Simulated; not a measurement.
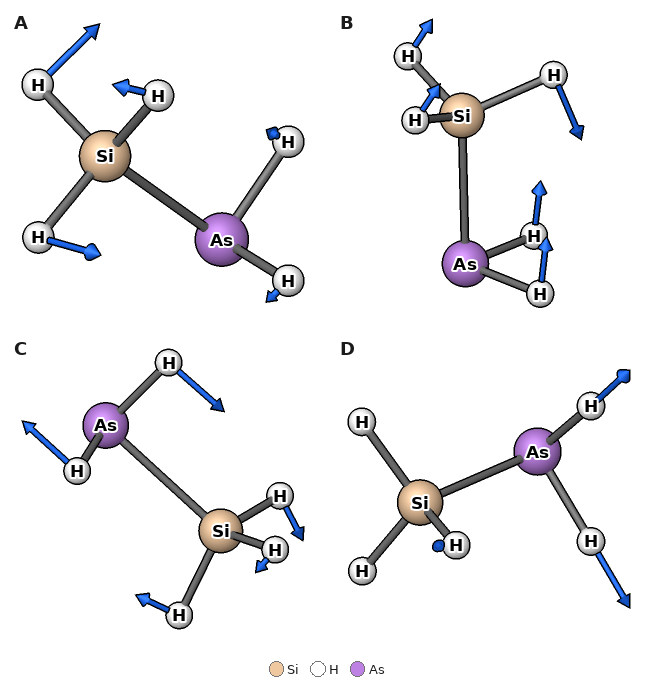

4 normal modes of one molecule or complex, as arrows. Harmonic vibrations computed with RKS PBE0-D4/def2-TZVP at a stationary point of the same level.

### Match the panels to the wavenumbers 454 cm⁻¹, 721 cm⁻¹, 937 cm⁻¹, 2207 cm⁻¹.

A: 937 cm⁻¹, H–Si–H bending
B: 454 cm⁻¹, angle bending
C: 721 cm⁻¹, H–As–Si bending
D: 2207 cm⁻¹, in-phase stretching of 2 As–H bonds

Timing: the PBE0-D4/def2-TZVP vibrational analysis behind this (7 atoms in its input) needed 18 s of wall time on 8 threads of Arm Neoverse V2. The host was shared, and the program was a development build.
